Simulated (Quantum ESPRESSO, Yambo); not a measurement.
# Quasiparticle gap of GeH (chair-type functionalised monolayer) in Yambo, part 3 of 3

Wanted: ground state, empty states, screening and self-energy for GeH (chair-type functionalised monolayer).

Quantum ESPRESSO 7.5 and Yambo 5.3.0; PBE and many-body steps on it, plane waves. Known limits of the many-body steps: not at the basis limit; no spin-orbit coupling.

So far. Step 4 (Bands along the symmetry lines): The gap is 1.009 eV, as in the run before at this level. Step 5 (Empty states on the mesh, 6×6×1 mesh, 92 bands): On this mesh the gap is 1.009 eV.

### 7. Screening and self-energy, 6×6×1 mesh, 92 bands, screening to 74.8 eV

G0W0 replaces the xc potential by the self-energy, built once from these orbitals. Only a window of levels is corrected, while the sums run over the empty bands that the input names.

This step: G0W0 on PBE, plane waves, norm-conserving pseudopotentials.

gw1.in reads:

```
HF_and_locXC
gw0
dyson
ppa
em1d
rim_cut
rim_w
RandQpts= 3000000
RandGvec= 100 RL
CUTGeo= "slab z"
RandGvecW= 9 RL
EXXRLvcs= 116 Ry
VXCRLvcs= 464 Ry
Chimod= "HARTREE"
% BndsRnXp
 1 | 92 |
%
NGsBlkXp= 5.5 Ry
% LongDrXp
 1 | 1 | 0 |
%
% GbndRnge
 1 | 92 |
%
DysSolver= "n"
ExtendOut
PPAPntXp= 27.21138 eV
% QPkrange
 1 | 1 | 22 | 25 |
%
```

Run with:

```
OMP_NUM_THREADS=2 mpirun -n 4 yambo -F gw1.in -J gw1 -C gw1 > gw1.log
```

Log:

```text
 Yambo, version 5.3.0

 [02] CORE Variables Setup
 =========================

  [... cell, symmetries and grids as in the set-up ...]

  [02.05] Energies & Occupations
  ==============================

  [X] === General ===
  [X] Electronic Temperature                        :  0.000000  0.000000 [eV K]
  [X] Bosonic    Temperature                        :  0.000000  0.000000 [eV K]
  [X] Finite Temperature mode                       : no
  [X] El. density                                   :  0.18854E+24 [cm-3]
  [X] Fermi Level                                   : -2.091056 [eV]

  [X] === Gaps and Widths ===
  [X] Conduction Band Min                           :  1.009180 [eV]
  [X] Valence Band Max                              :  0.000000 [eV]
  [X] Filled Bands                                  :  23
  [X] Empty Bands                                   :   24   92
  [X] Direct Gap                                    :  1.009180 [eV]
  [X] Direct Gap localized at k                     :  1
  [X] Indirect Gap                                  :  1.009180 [eV]
  [X] Indirect Gap between kpts                     :  1  1
  [X] Last valence band width                       :  3.002854 [eV]
  [X] 1st conduction band width                     :  3.376296 [eV]

 [03] Transferred momenta grid and indexing
 ==========================================

 IBZ Q-points                                      :   7
 BZ  Q-points                                      :   36

 K/Q-points units:
 rlu = crystal or reduced units; cc = cartesian coordinates; iku = interal k-units

 Q [1]          [rlu]:  0.000000  0.000000  0.000000
 Q [2]          [rlu]: -0.10271E-16  0.16667       0.0000
 Q [3]          [rlu]: -0.20543E-16  0.33333       0.0000
 Q [4]          [rlu]:  0.30814E-16 -0.50000       0.0000
 Q [5]          [rlu]:  0.166667  0.166667  0.000000
 Q [6]          [rlu]:  0.166667  0.333333  0.000000
 Q [7]          [rlu]:  0.333333  0.333333  0.000000

 [04] Coloumb potential Random Integration (RIM)
 ===============================================

 Performing RIM of v_slab

  [04.01] RIM initialization
  ==========================

  * Diagonal components only detected *

  8 x (sBL volume)        :  0.033479 [a.u.]
  sBZ random points       :  3000000
  Points outside the sBZ  :  24000829
  RL volume               :  0.150656 [a.u.]
  Integrated volume       :  0.150651 [a.u.]

  [04.02] RIM integrals
  =====================

  Gamma point sphere radius             :  0.036908 [a.u.]
  Points outside the sphere             :  2398884
  [Int_sBZ(q=0) 1/q^2]*(Vol_sBZ)^(-1/3) =:  7.533555
                                 should be <:  7.795600

  Summary of Coulomb integrals for non-metallic bands |Q|[au] RIM/Bare

  Q [1] 0.100000E-4 0.966386 * Q [2] 0.157185 1.019270
  Q [5] 0.272252 1.030623 * Q [3] 0.314369 1.027156
  Q [6] 0.415872 1.018697 * Q [4] 0.471554 1.014887
  Q [7] 0.544504 1.011569
  Non-periodic chartesian directions : none
  Optical renormalization            :  32.12534 [au]
  Polarizability dimension           : length

 [05] Coloumb potential CutOffslab
 =================================

 Cut directionsZ
 Slab Cutoff:Z
 Symmetry test passed : yes

 [06] Dipoles
 ============

  [06.01] Setup: observables and procedures
  =========================================

 [07] Dynamic Dielectric Matrix (PPA)
 ====================================

 [WR./gw1//ndb.pp]---------------------------------------------------------------
  Brillouin Zone Q/K grids (IBZ/BZ)                :    7   36    7   36
  RL vectors                                       :   39853 [WF]
  Coulomb cutoff potential                         : slab z
  Electronic Temperature                           :  0.000000 [K]
  Bosonic    Temperature                           :  0.000000 [K]
  PPA    diel. fun.  energies                      : Perdew, Burke & Ernzerhof(X)+Perdew, Burke & Ernzerhof(C)
  wavefunctions                                    : Perdew, Burke & Ernzerhof(X)+Perdew, Burke & Ernzerhof(C)
  Global Gauge                                     : length
  X matrix size                                    :   379
  X band range                                     :    1   92
  X e/h energy range                               : -1.000000 -1.000000 [eV]
  X Time ordering                                  : R
  X Hxc Kernel                                     : HARTREE
  X Drude frequency                                :  0.000000  0.000000
  X poles                                          :  100.0000 [o/o]
  RL vectors in the sum                            :   39853
  [r,Vnl] included                                 : yes
  Field direction                                  :  0.707107E-5  0.707107E-5   0.00000
  BZ energy Double Grid                            : no
  BZ energy DbGd points                            : 0
  BZ Q point size factor                           : -1.000000
  X Optical Averaged directions                    : none

 [08] Local Exchange-Correlation + Non-Local Fock
 ================================================

 [VXC] Plane waves :  277967
 [EXS] Plane waves :   34749

 QP @ state[ 1 ] K range:  1  1
 QP @ state[ 1 ] b range:  22  25

 [xc] Functional : Perdew, Burke & Ernzerhof(X)+Perdew, Burke & Ernzerhof(C)
 [xc] LIBXC used to calculate xc functional
  PP Number of Atomic Species                      :  2
  NLCC RL compoments                               :  277967
  PP Number of Atomic Species                      :  2
  NLCC RL compoments                               :  277967

 [xc] E_xc :  -46.89983 [Ha]
      E_xc :  -93.79967 [Ry]

  Local XC kind (lXC) : Perdew, Burke & Ernzerhof(X)+Perdew, Burke & Ernzerhof(C)
  Non-Local XC kind (nlXC) : Hartree-Fock

  Corrections @ K [1] :  [eV]
 <22|nlXC|22> = -14.34808 -0.12942E-16 <22|lXC|22> = -13.05263 -0.37763E-15
 <23|nlXC|23> = -14.34812 -0.37563E-18 <23|lXC|23> = -13.05265 -0.18882E-15
 <24|nlXC|24> = -9.604012  0.94429E-18 <24|lXC|24> = -12.89363  0.37763E-15
 <25|nlXC|25> = -2.990922 -0.30396E-18 <25|lXC|25> = -5.998383  0.94408E-16

 [09] Dyson equation: Newton solver
 ==================================

  [09.01] RIM-W interpolation
  ===========================

  [WARNING] RIM-W works only for 2D semiconductors with slab cutoff
  Found compatible q grid: 2D
  q_min[ 1 ]:  0.16667      0.60464E-11   0.0000     [rlu]
   0.166667  0.083333  0.000000 [iku]
  q_min[ 2 ]:  0.39962E-11  0.16667       0.0000     [rlu]
  -0.73130E-12  0.16667       0.0000     [iku]
  G-vectors :   9
  G-vectors loaded:   63
  Number of interpolated frequencies:  2

  Evaluating coefficients q = 0
  Evaluating coefficients q = 0

  [09.02] RIM-W integrals
  =======================

  8 x (sBL volume)        :  0.033479 [a.u.]
  sBZ random points       :  3000000
  Points outside the sBZ  :  24000829
  RL volume               :  0.150656 [a.u.]
  Integrated volume       :  0.150651 [a.u.]

  [09.03] RIM integrals
  =====================

  Comparison between head Wc = W - v averages: < Wc > [au] RIM-W/RIM

   < -Wc [Q = 1] > 0.347690E-1 0.767457E-4 * < -Wc [Q = 2] > 0.003591 0.003417
   < -Wc [Q = 3] > 0.598839E-3 0.582594E-3 * < -Wc [Q = 4] > 0.194841E-3 0.191925E-3
   < -Wc [Q = 5] > 0.897819E-3 0.870865E-3 * < -Wc [Q = 6] > 0.283227E-3 0.279293E-3
   < -Wc [Q = 7] > 0.133574E-3 0.132600E-3

  Comparison between head Wc = W - v averages: < Wc > [au] RIM-W/RIM

   < -Wc [G = 1,G`=0] > 0.347690E-1 0.767457E-4 * < -Wc [G = 2,G`=0] >-0.001725 0.000000
   < -Wc [G = 3,G`=0] >-0.001725 0.000000 * < -Wc [G = 4,G`=0] > 0.118064E-3  0.00000
   < -Wc [G = 5,G`=0] > 0.118051E-3  0.00000 * < -Wc [G = 6,G`=0] >-0.301881E-4  0.00000
   < -Wc [G = 7,G`=0] >-0.301746E-4  0.00000 * < -Wc [G = 8,G`=0] > 0.261163E-6  0.00000
   < -Wc [G = 9,G`=0] > 0.259950E-6  0.00000

 [10] G0W0 (W PPA)
 =================

 [  GW  ] Bands range     :    1   92
 [GW/PPA] G damping       :  0.100000 [eV]

 QP @ state[ 1 ] K range:  1  1
 QP @ state[ 1 ] b range:  22  25

  Sc/G bands                                       :    1   92
  Sc/G damping                                     :  0.100000 ev
  Sc bands terminator                              : no
  Sx RL components                                 :   34749

  QP @ state[ 1 ] K range                          :  1  1
  QP @ state[ 1 ] b range                          :  22  25
  GF energies kind                                 : Perdew, Burke & Ernzerhof(X)+Perdew, Burke & Ernzerhof(C)
  GF WF`s kind                                     : Perdew, Burke & Ernzerhof(X)+Perdew, Burke & Ernzerhof(C)
  Xs energies kind                                 : Perdew, Burke & Ernzerhof(X)+Perdew, Burke & Ernzerhof(C)
  Xs WF`s kind                                     : Perdew, Burke & Ernzerhof(X)+Perdew, Burke & Ernzerhof(C)

 [14] Game Over & Game summary
```

Numbers from this step:

* G0W0 gap on the points computed: 2.126 eV
* starting gap on the mesh: 1.009 eV
* k of the valence top: 0, 0, 0
* k of the conduction bottom: 0, 0, 0
* least direct G0W0 gap on the computed points: 2.126 eV
* Z at the valence top: 0.7168
* Z at the conduction bottom: 0.7167

The gap on the mesh goes from 1.01 eV to 2.13 eV, a correction of +1.12 eV.

Limits: finite bands, cutoff and mesh; no spin-orbit coupling. v1 is the top filled band, c1 the lowest empty one. Levels before and after the correction, in eV, zero at the valence-band top of each column:

|  | conduction bottom | valence top |
| --- | --- | --- |
| Kohn-Sham | 1.01 | 0.00 |
| G0W0 | 2.13 | 0.00 |

|  | level | energy (eV) |
| --- | --- | --- |
| Kohn-Sham | Γ v2-v1 | 0.000 |
| Kohn-Sham | Γ c1 | 1.009 |
| Kohn-Sham | Γ c2 | 3.865 |
| G0W0 | Γ v2-v1 | 0.000 |
| G0W0 | Γ c1 | 2.126 |
| G0W0 | Γ c2 | 4.684 |

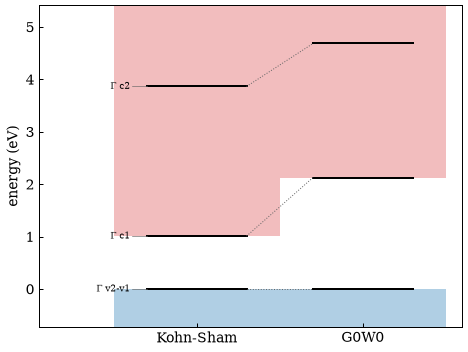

Levels before and after the correction. Shaded: valence and conduction bands.

### 8. Where the time went

Times are wall times on the hardware named with each run, good to a factor of about two.

| step | time | memory (GiB) |
| --- | --- | --- |
| relaxation | 2.3 min | 1.6 |
| ground state | 54 s | 2.1 |
| bands along the symmetry lines | 21 s | 1.8 |
| empty states on the mesh | 50 s | 1.7 |

### 9. What came out

```json
{
  "PBE gap": "1.01 eV, direct",
  "G0W0 gap on the mesh": "2.13 eV",
  "GW settings": "6×6×1 mesh, 92 bands, screening to 74.8 eV, Godby-Needs plasmon pole",
  "known limits": "not at the basis limit; no spin-orbit coupling"
}
```

**Reading.** G0W0 moves the gap on the mesh from 1.01 eV to 2.13 eV (+1.12 eV), with Z of 0.72 and 0.72 at the edges. Only 1 of the mesh's irreducible points was corrected, so a valley elsewhere could overtake. The dearest step here is «screening and self-energy». Bands and cutoff are finite, so the gap is not at the basis limit. The miss can reach some tenths of an eV and take either sign; the mesh is an error of its own. In the G0W0 run levels were corrected at 1 k point alone, so a gap called «on the mesh» is the least over those, and an edge elsewhere would be missed. The many-body steps are scalar-relativistic: spin-orbit coupling is not in them.

[Paths, hosts, dates, memory and timing lines, banners, echoed tables and standing remarks are left out of the program output.]

[Logs are printed without paths, hosts, clocks, repeated set-up lines and the standing remarks that a program may print on its own settings, such as how far it seeks lower states.]

[Runs of the session that timed out or met a known fault of the program may be left out.]

[Hosts, paths, dates, database ids (printed as entryN), source tags and the programs' standing remarks are cut or masked in the printed files.]
